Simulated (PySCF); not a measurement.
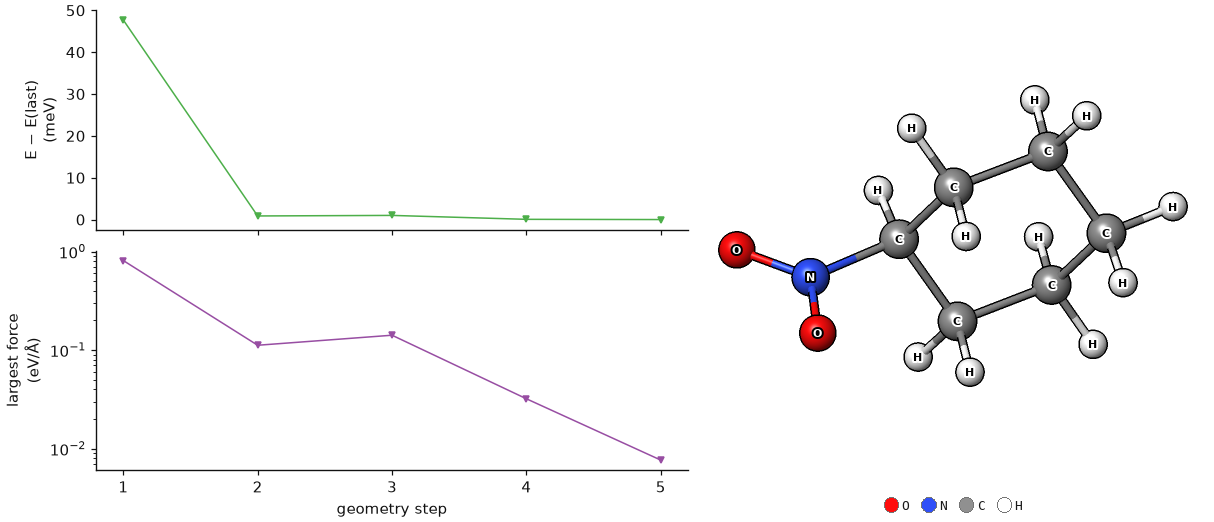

Beside the plot: the molecule at the start.

History of a geometry optimisation.

System: C₆H₁₁NO₂ (SMILES O=[N+]([O-])C1CCCCC1).
Method: PBE0-D3(BJ)/def2-SVP, geometry optimisation in PySCF.

How did the optimisation end?

Answer. The optimisation met its thresholds at geometry 5, counting the start as the first. The energy fell by about 48 meV from the first step to the last. The largest force goes from about 0.81 eV/Å at the start to 8 × 10⁻³ eV/Å at the end.

Cost: the PBE0-D3(BJ)/def2-SVP geometry optimisation behind this (20 atoms in its input) took 73 s on one thread of Arm Neoverse V2, with a peak memory of 0.79 GiB. The host was shared with other jobs, which can slow a run.
